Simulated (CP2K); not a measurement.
# AM1 run of C2H5FSi (SMILES F/C=C/[SiH3])

Aim: the vertical ionisation energy of C2H5FSi at AM1, from 2 runs. 

The results are computed with CP2K 2026.2.

2 further runs of the same task are left out: 1 that didn't finish, 1 set aside as unsound or not needed.

### Step 1. The system as given

The species is C2H5FSi (9 atoms), meant as a singlet with charge 0. SMILES: `F/C=C/[SiH3]`. The shape is that of a PBE0-D4/def2-TZVP optimisation.

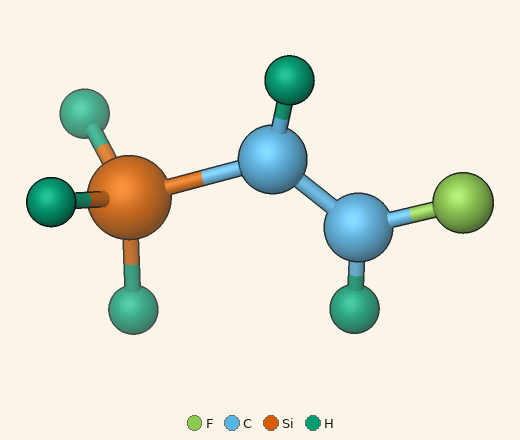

Viewed from a chosen angle; fluorine green, carbon blue, silicon orange, hydrogen teal.

### Step 2. The energy at AM1

Contents of molecule.inp:

```
&GLOBAL
  PROJECT_NAME molecule
  RUN_TYPE ENERGY
  PRINT_LEVEL MEDIUM
&END GLOBAL

&FORCE_EVAL
  METHOD QUICKSTEP
  &DFT
    CHARGE 0
    MULTIPLICITY 1
    &QS
      METHOD AM1
      EPS_DEFAULT 1.0E-10
      &SE
        &COULOMB
          CUTOFF [angstrom] 50
          RC_RANGE [angstrom] 0
        &END COULOMB
        &EXCHANGE
          CUTOFF [angstrom] 50
          RC_RANGE [angstrom] 0
        &END EXCHANGE
      &END SE
    &END QS
    &POISSON
      PERIODIC NONE
      POISSON_SOLVER ANALYTIC
    &END POISSON
    ! self-consistent field
    &SCF
      SCF_GUESS ATOMIC
      EPS_SCF 1.0E-06
      MAX_SCF 100
      ADDED_MOS 8
      &DIAGONALIZATION
        ALGORITHM STANDARD
      &END DIAGONALIZATION
      &MIXING
        METHOD DIRECT_P_MIXING
        ALPHA 0.4
      &END MIXING
    &END SCF
    &PRINT
      &MOMENTS
        PERIODIC F
        REFERENCE COM
        MAX_MOMENT 1
      &END MOMENTS
      &MO ON
        ENERGIES T
        OCCUPATION_NUMBERS T
        NDIGITS 6
        &EACH
          QS_SCF 0
        &END EACH
        ADD_LAST NUMERIC
      &END MO
      &HIRSHFELD OFF
      &END HIRSHFELD
    &END PRINT
  &END DFT
  ! atoms, cell and kinds
  &SUBSYS
    &CELL
      ABC [angstrom] 19.1 20.7 19.2
      PERIODIC NONE
    &END CELL
    &COORD
      F     -1.259900     2.360900     0.506400
      C     -0.578300     1.355000    -0.048000
      C     -0.336700     0.219900     0.584900
      Si     0.614100    -1.145000    -0.228900
      H     -0.264200     1.599600    -1.058100
      H     -0.716100     0.118100     1.598600
      H      1.843700    -1.465600     0.542800
      H     -0.206700    -2.381600    -0.316300
      H      0.992500    -0.707600    -1.598500
    &END COORD
    &TOPOLOGY
      &CENTER_COORDINATES
      &END CENTER_COORDINATES
    &END TOPOLOGY
  &END SUBSYS
&END FORCE_EVAL
```

Started as:

```
$ OMP_NUM_THREADS=1 cp2k.psmp molecule.inp > molecule.out
```

Log:

```text
CP2K| version string:                                       CP2K version 2026.2
[...]
 GLOBAL| Method name                                                        CP2K
[...]
 GLOBAL| Run type                                                         ENERGY
[...]
                             - Atoms:                                          9
[...]
                             - Spherical basis functions:                     21
[...]
 Number of electrons:                                                         24
[...]
     1 P_Mix/Diag. 0.40E+00    0.0     0.79019293       -27.4450162318 -2.74E+01
[...]
    16 DIIS/Diag.  0.32E-06    0.0     0.00000048       -32.8271307620 -5.21E-12
  *** SCF run converged in    16 steps ***
  Core-core repulsion energy [eV]:                           1377.36112045874620
  Core Hamiltonian energy [eV]:                             -1417.85127438246127
  Two-electron integral energy [eV]:                        -1705.56300430116221
  Electronic energy [eV]:                                   -2270.63277653304249
  Total energy [eV]:                                         -893.27165607429617
  Atomic reference energy [eV]:                               891.54319502332930
  Heat of formation [kcal/mol]:                               -39.85926189943739
[...]
 SE_DIPOLE| Moment [Debye]         -0.59387089       0.66999198       0.70244886
 SE_DIPOLE| Derivative [a.u.]       0.00000000       0.00000000       0.00000000
 ENERGY| Total FORCE_EVAL ( QS ) energy [hartree]            -32.827130762005396
[...]
```

Run time: 1.2 s. Hardware: 1 thread of Intel Xeon at 2.70GHz, shared host; peak memory 0.19 GiB.

### Step 3. The doublet cation, same level

Contents of gas.inp:

```
&FORCE_EVAL
    METHOD QS
    &DFT
        CHARGE 1
        MULTIPLICITY 2
        LSD T
        &QS
            METHOD AM1
            EPS_DEFAULT 1.0E-10
            &SE
                &COULOMB
                    CUTOFF [angstrom] 50
                    RC_RANGE [angstrom] 0
                &END COULOMB
                &EXCHANGE
                    CUTOFF [angstrom] 50
                    RC_RANGE [angstrom] 0
                &END EXCHANGE
            &END SE
        &END QS
        # cluster boundary conditions
        &POISSON
            PERIODIC NONE
            POISSON_SOLVER ANALYTIC
        &END POISSON
        &SCF
            SCF_GUESS ATOMIC
            EPS_SCF 1.0E-06
            MAX_SCF 100
            ADDED_MOS 8
            &DIAGONALIZATION
                ALGORITHM STANDARD
            &END DIAGONALIZATION
            &MIXING
                METHOD DIRECT_P_MIXING
                ALPHA 0.4
            &END MIXING
        &END SCF
        # extra output
        &PRINT
            &MOMENTS
                PERIODIC F
                REFERENCE COM
                MAX_MOMENT 1
            &END MOMENTS
            &MO ON
                ENERGIES T
                OCCUPATION_NUMBERS T
                NDIGITS 6
                &EACH
                    QS_SCF 0
                &END EACH
                ADD_LAST NUMERIC
            &END MO
            &HIRSHFELD OFF
            &END HIRSHFELD
        &END PRINT
    &END DFT
    # atoms, cell and kinds
    &SUBSYS
        # vacuum box
        &CELL
            ABC 19.1 20.7 19.2
            PERIODIC NONE
        &END CELL
        &COORD
            F     -1.259900     2.360900     0.506400
            C     -0.578300     1.355000    -0.048000
            C     -0.336700     0.219900     0.584900
            Si     0.614100    -1.145000    -0.228900
            H     -0.264200     1.599600    -1.058100
            H     -0.716100     0.118100     1.598600
            H      1.843700    -1.465600     0.542800
            H     -0.206700    -2.381600    -0.316300
            H      0.992500    -0.707600    -1.598500
        &END COORD
        &TOPOLOGY
            &CENTER_COORDINATES
            &END CENTER_COORDINATES
        &END TOPOLOGY
    &END SUBSYS
&END FORCE_EVAL

&GLOBAL
    PROJECT gas
    RUN_TYPE ENERGY
    PRINT_LEVEL MEDIUM
&END GLOBAL
```

Started as:

```
$ OMP_NUM_THREADS=1 cp2k.psmp gas.inp > gas.out
```

Log:

```text
CP2K| version string:                                       CP2K version 2026.2
[...]
 GLOBAL| Method name                                                        CP2K
[...]
 GLOBAL| Run type                                                         ENERGY
[...]
                             - Atoms:                                          9
[...]
                             - Spherical basis functions:                     21
[...]
 Number of electrons:                                                         12
[...]
     1 P_Mix/Diag. 0.40E+00    0.0     0.38893944       -26.9687862968 -2.70E+01
[...]
    21 DIIS/Diag.  0.25E-06    0.0     0.00000077       -32.4654655814 -1.71E-11
  *** SCF run converged in    21 steps ***
  Core-core repulsion energy [eV]:                           1377.36112045874620
  Core Hamiltonian energy [eV]:                             -1378.93796292993079
  Two-electron integral energy [eV]:                        -1763.70680708949658
  Electronic energy [eV]:                                   -2260.79136647467931
  Total energy [eV]:                                         -883.43024601593311
  Atomic reference energy [eV]:                               891.54319502332930
  Heat of formation [kcal/mol]:                               187.08906346585118
[...]
 SE_DIPOLE| Moment [Debye]          0.00472919      -0.11255395       0.10863375
 SE_DIPOLE| Derivative [a.u.]       0.00000000       0.00000000       0.00000000
 ENERGY| Total FORCE_EVAL ( QS ) energy [hartree]            -32.465465581350060
[...]
```

Run time: 1.1 s. Hardware: 1 thread of Intel Xeon at 2.70GHz, shared host; peak memory 0.19 GiB.

### Step 4. Outcome

At AM1:

| quantity | value |
| --- | --- |
| singlet C2H5FSi: total energy | -32.82713 Eh |
| singlet C2H5FSi: dipole moment | 1.14 D |
| singlet C2H5FSi: HOMO energy | -10.19 eV |
| singlet C2H5FSi: LUMO energy | 0.59 eV |
| singlet C2H5FSi: HOMO–LUMO gap | 10.78 eV |
| singlet C2H5FSi: heat of formation | -39.9 kcal/mol |
| doublet cation: total energy | -32.46547 Eh |
| doublet cation: HOMO energy (highest over α and β) | -16.70 eV |
| doublet cation: LUMO energy (lowest over α and β) | -9.48 eV |
| doublet cation: heat of formation | 187.1 kcal/mol |
| vertical ionisation energy (to the doublet cation) | 9.841 eV |

What this shows: Removing an electron at fixed nuclei costs 9.84 eV (227 kcal/mol).
